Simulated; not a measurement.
Run report: Si2H7ClO, molecular dynamics (part 1 of 3)

- system: Si2H7ClO
- method: RKS PBE-D4/def2-SVP

It belongs to a series of runs on one base structure; here: dynamics from the highest image of the converged band.

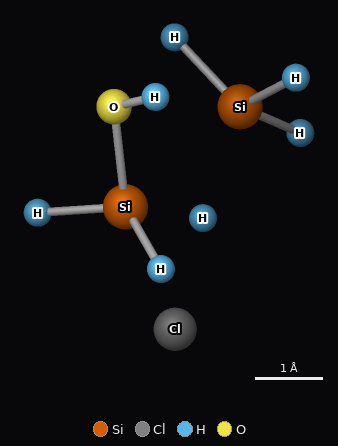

*The structure as given in the input (ball-and-stick view, seen at a tilt).*

Bond lengths as drawn: H–O 0.97 Å, H–Si 1.48 to 1.51 Å and O–Si 1.71 Å.

## Input file
```yaml
crystal:
  periodic: [false, false, false]
  atoms:
    - { symbol: Si, position_ang: [-0.076786, -0.188307, 0.194869] }
    - { symbol: Cl, position_ang: [0.867214, 1.030665, 2.227713] }
    - { symbol: H, position_ang: [0.780354, 0.766214, -0.569262] }
    - { symbol: H, position_ang: [-1.408236, 0.090049, 0.788788] }
    - { symbol: O, position_ang: [-0.490608, -1.401993, -0.936059] }
    - { symbol: H, position_ang: [0.1648, -1.547967, -1.64252] }
    - { symbol: Si, position_ang: [1.067552, -2.302198, 1.243957] }
    - { symbol: H, position_ang: [-0.174102, -3.12672, 1.376081] }
    - { symbol: H, position_ang: [1.916254, -2.691616, 0.069731] }
    - { symbol: H, position_ang: [1.887075, -2.389484, 2.504077] }
    - { symbol: H, position_ang: [0.920784, -0.584044, 1.576724] }
basis:
  gaussian: { orbitals: def2-SVP }
hamiltonian:
  xc: pbe
  dispersion: d4
md:
  timestep: 0.5
  n_steps: 200
  ensemble: nve
  temperature: 300.0
  initial_velocities: maxwell_boltzmann
  seed: 6456
```

Launch command:
```bash
dft run input.yaml --threads 2 --pin off --max-ram 3072MiB --backend cpu --events-out ev --progress --plain --runs-dir out
```

## Output
```
Engine: dft, aarch64-unknown-linux-gnu
Functional definition: PBE
  parameter kappa = 0.804
  parameter beta = 0.06672455060314922
  exchange = pbe_x(kappa = kappa, mu = beta*pi^2/3)
  correlation = pbe_c(beta = beta)
1136 factors; their error is unknown
mean field evaluation 1: about -30406.8545 eV, gradient 5.3e1 eV
mean field evaluation 2: about -30367.1657 eV, gradient 1.4e2 eV
mean field evaluation 4: about -30411.7375 eV, gradient 1.0e1 eV
mean field evaluation 8: about -30412.0888 eV, gradient 1.6e-1 eV
mean field evaluation 16: about -30412.0036 eV, gradient 2.4e-4 eV
mean field -30412.00359681 eV, -1117.6205181865 hartree, gradient 5.9e-5 eV, S^2 0.000000; 0 other end points of the search recorded, 0 dependent functions left out
the calculation of the forces begins
reference -30412.00363231 eV, -1117.6205194909 hartree; 30, 30 occupied and 73, 73 virtual orbitals, 1136 factors
md step     0: t =     0.00 fs  T =   300.0 K  F+E_penalty+E_count = -30412.26479798 eV  E_kin = 0.349002 eV  conserved = -30411.91579598 eV  (28 SCF iters)
these checks for a lower state are left out or cut short: starts, cluster_reference, orbital_swaps, neighbouring_geometries, increment
1136 factors; their error is unknown
mean field -30411.99920691 eV, -1117.6203568607 hartree, gradient 1.3e-5 eV, S^2 0.000000; 0 other end points of the search recorded, 0 dependent functions left out
the calculation of the forces begins
reference -30411.99924241 eV, -1117.6203581650 hartree; 30, 30 occupied and 73, 73 virtual orbitals, 1136 factors
md step     1: t =     0.50 fs  T =   296.1 K  F+E_penalty+E_count = -30412.26024473 eV  E_kin = 0.344504 eV  conserved = -30411.91574085 eV  (29 SCF iters, 3 dispersion substeps)
[... from here on the SCF iterations and repeated set-up lines of each step are left out, up to the last step ...]
md step     2: t =     1.00 fs  T =   285.4 K  F+E_penalty+E_count = -30412.24769399 eV  E_kin = 0.332072 eV  conserved = -30411.91562224 eV  (29 SCF iters, 3 dispersion substeps)
md step     3: t =     1.50 fs  T =   269.5 K  F+E_penalty+E_count = -30412.22896115 eV  E_kin = 0.313490 eV  conserved = -30411.91547122 eV  (30 SCF iters, 3 dispersion substeps)
md step     4: t =     2.00 fs  T =   250.2 K  F+E_penalty+E_count = -30412.20640115 eV  E_kin = 0.291084 eV  conserved = -30411.91531710 eV  (30 SCF iters, 3 dispersion substeps)
md step     5: t =     2.50 fs  T =   229.7 K  F+E_penalty+E_count = -30412.18244122 eV  E_kin = 0.267258 eV  conserved = -30411.91518355 eV  (30 SCF iters, 3 dispersion substeps)
md step     6: t =     3.00 fs  T =   209.9 K  F+E_penalty+E_count = -30412.15921502 eV  E_kin = 0.244133 eV  conserved = -30411.91508218 eV  (31 SCF iters, 3 dispersion substeps)
md step     7: t =     3.50 fs  T =   192.0 K  F+E_penalty+E_count = -30412.13837276 eV  E_kin = 0.223359 eV  conserved = -30411.91501400 eV  (31 SCF iters, 3 dispersion substeps)
md step     8: t =     4.00 fs  T =   177.1 K  F+E_penalty+E_count = -30412.12104559 eV  E_kin = 0.206070 eV  conserved = -30411.91497576 eV  (30 SCF iters, 3 dispersion substeps)
md step     9: t =     4.50 fs  T =   165.8 K  F+E_penalty+E_count = -30412.10788421 eV  E_kin = 0.192919 eV  conserved = -30411.91496488 eV  (30 SCF iters, 3 dispersion substeps)
md step    10: t =     5.00 fs  T =   158.3 K  F+E_penalty+E_count = -30412.09909390 eV  E_kin = 0.184112 eV  conserved = -30411.91498160 eV  (31 SCF iters, 3 dispersion substeps)
md step    11: t =     5.50 fs  T =   154.2 K  F+E_penalty+E_count = -30412.09443041 eV  E_kin = 0.179402 eV  conserved = -30411.91502824 eV  (29 SCF iters, 3 dispersion substeps)
md step    12: t =     6.00 fs  T =   153.1 K  F+E_penalty+E_count = -30412.09317120 eV  E_kin = 0.178066 eV  conserved = -30411.91510523 eV  (30 SCF iters, 3 dispersion substeps)
md step    13: t =     6.50 fs  T =   153.8 K  F+E_penalty+E_count = -30412.09411476 eV  E_kin = 0.178906 eV  conserved = -30411.91520842 eV  (31 SCF iters, 3 dispersion substeps)
md step    14: t =     7.00 fs  T =   155.0 K  F+E_penalty+E_count = -30412.09565937 eV  E_kin = 0.180334 eV  conserved = -30411.91532491 eV  (30 SCF iters, 3 dispersion substeps)
md step    15: t =     7.50 fs  T =   155.2 K  F+E_penalty+E_count = -30412.09600603 eV  E_kin = 0.180571 eV  conserved = -30411.91543550 eV  (30 SCF iters, 3 dispersion substeps)
md step    16: t =     8.00 fs  T =   153.0 K  F+E_penalty+E_count = -30412.09347703 eV  E_kin = 0.177964 eV  conserved = -30411.91551340 eV  (30 SCF iters, 3 dispersion substeps)
md step    17: t =     8.50 fs  T =   147.3 K  F+E_penalty+E_count = -30412.08692180 eV  E_kin = 0.171387 eV  conserved = -30411.91553496 eV  (31 SCF iters, 3 dispersion substeps)
md step    18: t =     9.00 fs  T =   138.1 K  F+E_penalty+E_count = -30412.07609852 eV  E_kin = 0.160614 eV  conserved = -30411.91548447 eV  (29 SCF iters, 3 dispersion substeps)
md step    19: t =     9.50 fs  T =   126.0 K  F+E_penalty+E_count = -30412.06191223 eV  E_kin = 0.146551 eV  conserved = -30411.91536155 eV  (30 SCF iters, 3 dispersion substeps)
md step    20: t =    10.00 fs  T =   112.8 K  F+E_penalty+E_count = -30412.04638478 eV  E_kin = 0.131196 eV  conserved = -30411.91518904 eV  (31 SCF iters, 3 dispersion substeps)
md step    21: t =    10.50 fs  T =   100.8 K  F+E_penalty+E_count = -30412.03228373 eV  E_kin = 0.117275 eV  conserved = -30411.91500873 eV  (30 SCF iters, 3 dispersion substeps)
md step    22: t =    11.00 fs  T =    92.5 K  F+E_penalty+E_count = -30412.02246991 eV  E_kin = 0.107601 eV  conserved = -30411.91486923 eV  (29 SCF iters, 3 dispersion substeps)
md step    23: t =    11.50 fs  T =    89.7 K  F+E_penalty+E_count = -30412.01914565 eV  E_kin = 0.104336 eV  conserved = -30411.91480991 eV  (30 SCF iters, 3 dispersion substeps)
md step    24: t =    12.00 fs  T =    93.2 K  F+E_penalty+E_count = -30412.02325083 eV  E_kin = 0.108404 eV  conserved = -30411.91484683 eV  (31 SCF iters, 3 dispersion substeps)
md step    25: t =    12.50 fs  T =   102.5 K  F+E_penalty+E_count = -30412.03421472 eV  E_kin = 0.119247 eV  conserved = -30411.91496792 eV  (31 SCF iters, 3 dispersion substeps)
md step    26: t =    13.00 fs  T =   116.0 K  F+E_penalty+E_count = -30412.05013640 eV  E_kin = 0.134996 eV  conserved = -30411.91514084 eV  (31 SCF iters, 3 dispersion substeps)
md step    27: t =    13.50 fs  T =   131.5 K  F+E_penalty+E_count = -30412.06829740 eV  E_kin = 0.152975 eV  conserved = -30411.91532213 eV  (30 SCF iters, 3 dispersion substeps)
md step    28: t =    14.00 fs  T =   146.4 K  F+E_penalty+E_count = -30412.08582457 eV  E_kin = 0.170351 eV  conserved = -30411.91547352 eV  (30 SCF iters, 3 dispersion substeps)
md step    29: t =    14.50 fs  T =   158.8 K  F+E_penalty+E_count = -30412.10028567 eV  E_kin = 0.184715 eV  conserved = -30411.91557036 eV  (31 SCF iters, 3 dispersion substeps)
md step    30: t =    15.00 fs  T =   167.2 K  F+E_penalty+E_count = -30412.11007976 eV  E_kin = 0.194475 eV  conserved = -30411.91560450 eV  (31 SCF iters, 3 dispersion substeps)
md step    31: t =    15.50 fs  T =   171.1 K  F+E_penalty+E_count = -30412.11457616 eV  E_kin = 0.198995 eV  conserved = -30411.91558160 eV  (31 SCF iters, 3 dispersion substeps)
md step    32: t =    16.00 fs  T =   170.7 K  F+E_penalty+E_count = -30412.11404252 eV  E_kin = 0.198526 eV  conserved = -30411.91551632 eV  (30 SCF iters, 3 dispersion substeps)
md step    33: t =    16.50 fs  T =   166.8 K  F+E_penalty+E_count = -30412.10944173 eV  E_kin = 0.194019 eV  conserved = -30411.91542275 eV  (30 SCF iters, 3 dispersion substeps)
md step    34: t =    17.00 fs  T =   160.6 K  F+E_penalty+E_count = -30412.10219719 eV  E_kin = 0.186882 eV  conserved = -30411.91531540 eV  (31 SCF iters, 3 dispersion substeps)
md step    35: t =    17.50 fs  T =   153.7 K  F+E_penalty+E_count = -30412.09396786 eV  E_kin = 0.178762 eV  conserved = -30411.91520615 eV  (30 SCF iters, 3 dispersion substeps)
md step    36: t =    18.00 fs  T =   147.3 K  F+E_penalty+E_count = -30412.08645814 eV  E_kin = 0.171352 eV  conserved = -30411.91510599 eV  (31 SCF iters, 3 dispersion substeps)
md step    37: t =    18.50 fs  T =   142.9 K  F+E_penalty+E_count = -30412.08124060 eV  E_kin = 0.166214 eV  conserved = -30411.91502656 eV  (30 SCF iters, 3 dispersion substeps)
md step    38: t =    19.00 fs  T =   141.5 K  F+E_penalty+E_count = -30412.07956685 eV  E_kin = 0.164587 eV  conserved = -30411.91497978 eV  (29 SCF iters, 3 dispersion substeps)
md step    39: t =    19.50 fs  T =   143.7 K  F+E_penalty+E_count = -30412.08216889 eV  E_kin = 0.167193 eV  conserved = -30411.91497636 eV  (31 SCF iters, 3 dispersion substeps)
md step    40: t =    20.00 fs  T =   149.6 K  F+E_penalty+E_count = -30412.08908989 eV  E_kin = 0.174069 eV  conserved = -30411.91502085 eV  (31 SCF iters, 3 dispersion substeps)
md step    41: t =    20.50 fs  T =   158.6 K  F+E_penalty+E_count = -30412.09961547 eV  E_kin = 0.184507 eV  conserved = -30411.91510805 eV  (31 SCF iters, 3 dispersion substeps)
md step    42: t =    21.00 fs  T =   169.5 K  F+E_penalty+E_count = -30412.11235687 eV  E_kin = 0.197133 eV  conserved = -30411.91522380 eV  (31 SCF iters, 3 dispersion substeps)
md step    43: t =    21.50 fs  T =   180.6 K  F+E_penalty+E_count = -30412.12548023 eV  E_kin = 0.210132 eV  conserved = -30411.91534850 eV  (31 SCF iters, 3 dispersion substeps)
md step    44: t =    22.00 fs  T =   190.5 K  F+E_penalty+E_count = -30412.13702214 eV  E_kin = 0.221560 eV  conserved = -30411.91546211 eV  (31 SCF iters, 3 dispersion substeps)
md step    45: t =    22.50 fs  T =   197.4 K  F+E_penalty+E_count = -30412.14521153 eV  E_kin = 0.229664 eV  conserved = -30411.91554772 eV  (30 SCF iters, 3 dispersion substeps)
md step    46: t =    23.00 fs  T =   200.4 K  F+E_penalty+E_count = -30412.14874075 eV  E_kin = 0.233149 eV  conserved = -30411.91559205 eV  (30 SCF iters, 3 dispersion substeps)
md step    47: t =    23.50 fs  T =   198.9 K  F+E_penalty+E_count = -30412.14697247 eV  E_kin = 0.231384 eV  conserved = -30411.91558835 eV  (30 SCF iters, 3 dispersion substeps)
md step    48: t =    24.00 fs  T =   193.0 K  F+E_penalty+E_count = -30412.14007119 eV  E_kin = 0.224542 eV  conserved = -30411.91552958 eV  (30 SCF iters, 3 dispersion substeps)
md step    49: t =    24.50 fs  T =   183.7 K  F+E_penalty+E_count = -30412.12907780 eV  E_kin = 0.213662 eV  conserved = -30411.91541577 eV  (30 SCF iters, 3 dispersion substeps)
md step    50: t =    25.00 fs  T =   172.5 K  F+E_penalty+E_count = -30412.11588253 eV  E_kin = 0.200624 eV  conserved = -30411.91525834 eV  (30 SCF iters, 3 dispersion substeps)
md step    51: t =    25.50 fs  T =   161.6 K  F+E_penalty+E_count = -30412.10305040 eV  E_kin = 0.187973 eV  conserved = -30411.91507744 eV  (30 SCF iters, 3 dispersion substeps)
md step    52: t =    26.00 fs  T =   153.5 K  F+E_penalty+E_count = -30412.09348528 eV  E_kin = 0.178582 eV  conserved = -30411.91490376 eV  (30 SCF iters, 3 dispersion substeps)
md step    53: t =    26.50 fs  T =   150.6 K  F+E_penalty+E_count = -30412.08994448 eV  E_kin = 0.175172 eV  conserved = -30411.91477248 eV  (30 SCF iters, 3 dispersion substeps)
md step    54: t =    27.00 fs  T =   154.5 K  F+E_penalty+E_count = -30412.09449659 eV  E_kin = 0.179783 eV  conserved = -30411.91471406 eV  (30 SCF iters, 3 dispersion substeps)
md step    55: t =    27.50 fs  T =   166.2 K  F+E_penalty+E_count = -30412.10805697 eV  E_kin = 0.193313 eV  conserved = -30411.91474419 eV  (30 SCF iters, 3 dispersion substeps)
md step    56: t =    28.00 fs  T =   185.1 K  F+E_penalty+E_count = -30412.13014005 eV  E_kin = 0.215279 eV  conserved = -30411.91486131 eV  (29 SCF iters, 3 dispersion substeps)
md step    57: t =    28.50 fs  T =   209.6 K  F+E_penalty+E_count = -30412.15889870 eV  E_kin = 0.243856 eV  conserved = -30411.91504295 eV  (30 SCF iters, 3 dispersion substeps)
md step    58: t =    29.00 fs  T =   237.4 K  F+E_penalty+E_count = -30412.19146436 eV  E_kin = 0.276211 eV  conserved = -30411.91525371 eV  (28 SCF iters, 3 dispersion substeps)
md step    59: t =    29.50 fs  T =   265.7 K  F+E_penalty+E_count = -30412.22450023 eV  E_kin = 0.309048 eV  conserved = -30411.91545231 eV  (30 SCF iters, 3 dispersion substeps)
md step    60: t =    30.00 fs  T =   291.6 K  F+E_penalty+E_count = -30412.25484275 eV  E_kin = 0.339240 eV  conserved = -30411.91560289 eV  (29 SCF iters, 3 dispersion substeps)
md step    61: t =    30.50 fs  T =   313.2 K  F+E_penalty+E_count = -30412.28007431 eV  E_kin = 0.364392 eV  conserved = -30411.91568214 eV  (30 SCF iters, 3 dispersion substeps)
md step    62: t =    31.00 fs  T =   329.4 K  F+E_penalty+E_count = -30412.29890094 eV  E_kin = 0.383217 eV  conserved = -30411.91568397 eV  (29 SCF iters, 3 dispersion substeps)
md step    63: t =    31.50 fs  T =   340.1 K  F+E_penalty+E_count = -30412.31126280 eV  E_kin = 0.395644 eV  conserved = -30411.91561834 eV  (30 SCF iters, 3 dispersion substeps)
md step    64: t =    32.00 fs  T =   346.1 K  F+E_penalty+E_count = -30412.31818736 eV  E_kin = 0.402681 eV  conserved = -30411.91550640 eV  (30 SCF iters, 3 dispersion substeps)
md step    65: t =    32.50 fs  T =   349.1 K  F+E_penalty+E_count = -30412.32145827 eV  E_kin = 0.406086 eV  conserved = -30411.91537269 eV  (29 SCF iters, 3 dispersion substeps)
md step    66: t =    33.00 fs  T =   350.7 K  F+E_penalty+E_count = -30412.32321292 eV  E_kin = 0.407970 eV  conserved = -30411.91524307 eV  (30 SCF iters, 3 dispersion substeps)
md step    67: t =    33.50 fs  T =   352.8 K  F+E_penalty+E_count = -30412.32555229 eV  E_kin = 0.410419 eV  conserved = -30411.91513300 eV  (29 SCF iters, 3 dispersion substeps)
md step    68: t =    34.00 fs  T =   356.9 K  F+E_penalty+E_count = -30412.33025745 eV  E_kin = 0.415203 eV  conserved = -30411.91505401 eV  (30 SCF iters, 3 dispersion substeps)
md step    69: t =    34.50 fs  T =   364.1 K  F+E_penalty+E_count = -30412.33861102 eV  E_kin = 0.423603 eV  conserved = -30411.91500849 eV  (30 SCF iters, 3 dispersion substeps)
md step    70: t =    35.00 fs  T =   375.1 K  F+E_penalty+E_count = -30412.35133863 eV  E_kin = 0.436341 eV  conserved = -30411.91499718 eV  (29 SCF iters, 3 dispersion substeps)
md step    71: t =    35.50 fs  T =   389.9 K  F+E_penalty+E_count = -30412.36861365 eV  E_kin = 0.453597 eV  conserved = -30411.91501685 eV  (29 SCF iters, 3 dispersion substeps)
md step    72: t =    36.00 fs  T =   408.3 K  F+E_penalty+E_count = -30412.39009820 eV  E_kin = 0.475031 eV  conserved = -30411.91506686 eV  (29 SCF iters, 3 dispersion substeps)
md step    73: t =    36.50 fs  T =   429.6 K  F+E_penalty+E_count = -30412.41496647 eV  E_kin = 0.499819 eV  conserved = -30411.91514789 eV  (30 SCF iters, 3 dispersion substeps)
md step    74: t =    37.00 fs  T =   452.7 K  F+E_penalty+E_count = -30412.44190958 eV  E_kin = 0.526650 eV  conserved = -30411.91525974 eV  (29 SCF iters, 3 dispersion substeps)
md step    75: t =    37.50 fs  T =   476.0 K  F+E_penalty+E_count = -30412.46915573 eV  E_kin = 0.553760 eV  conserved = -30411.91539552 eV  (29 SCF iters, 3 dispersion substeps)
md step    76: t =    38.00 fs  T =   497.7 K  F+E_penalty+E_count = -30412.49458500 eV  E_kin = 0.579046 eV  conserved = -30411.91553852 eV  (29 SCF iters, 3 dispersion substeps)
md step    77: t =    38.50 fs  T =   516.1 K  F+E_penalty+E_count = -30412.51600512 eV  E_kin = 0.600345 eV  conserved = -30411.91565973 eV  (29 SCF iters, 3 dispersion substeps)
md step    78: t =    39.00 fs  T =   529.4 K  F+E_penalty+E_count = -30412.53160182 eV  E_kin = 0.615879 eV  conserved = -30411.91572318 eV  (28 SCF iters, 3 dispersion substeps)
md step    79: t =    39.50 fs  T =   537.1 K  F+E_penalty+E_count = -30412.54047482 eV  E_kin = 0.624773 eV  conserved = -30411.91570143 eV  (29 SCF iters, 3 dispersion substeps)
md step    80: t =    40.00 fs  T =   539.4 K  F+E_penalty+E_count = -30412.54306673 eV  E_kin = 0.627484 eV  conserved = -30411.91558254 eV  (29 SCF iters, 3 dispersion substeps)
md step    81: t =    40.50 fs  T =   538.0 K  F+E_penalty+E_count = -30412.54131324 eV  E_kin = 0.625930 eV  conserved = -30411.91538356 eV  (29 SCF iters, 3 dispersion substeps)
md step    82: t =    41.00 fs  T =   535.7 K  F+E_penalty+E_count = -30412.53837363 eV  E_kin = 0.623227 eV  conserved = -30411.91514638 eV  (29 SCF iters, 3 dispersion substeps)
md step    83: t =    41.50 fs  T =   535.6 K  F+E_penalty+E_count = -30412.53796894 eV  E_kin = 0.623040 eV  conserved = -30411.91492934 eV  (29 SCF iters, 3 dispersion substeps)
md step    84: t =    42.00 fs  T =   540.4 K  F+E_penalty+E_count = -30412.54348019 eV  E_kin = 0.628691 eV  conserved = -30411.91478887 eV  (29 SCF iters, 3 dispersion substeps)
md step    85: t =    42.50 fs  T =   552.1 K  F+E_penalty+E_count = -30412.55707597 eV  E_kin = 0.642314 eV  conserved = -30411.91476239 eV  (29 SCF iters, 3 dispersion substeps)
md step    86: t =    43.00 fs  T =   571.0 K  F+E_penalty+E_count = -30412.57914466 eV  E_kin = 0.664288 eV  conserved = -30411.91485640 eV  (29 SCF iters, 3 dispersion substeps)
md step    87: t =    43.50 fs  T =   595.8 K  F+E_penalty+E_count = -30412.60821399 eV  E_kin = 0.693172 eV  conserved = -30411.91504184 eV  (29 SCF iters, 3 dispersion substeps)
```

Timing: the PBE-D4/def2-SVP dynamics run behind this (11 atoms in its input) took 7 min on 2 threads of Arm Neoverse V1, with a peak memory of 0.14 GiB. The host was shared with other jobs. The program was a development build.
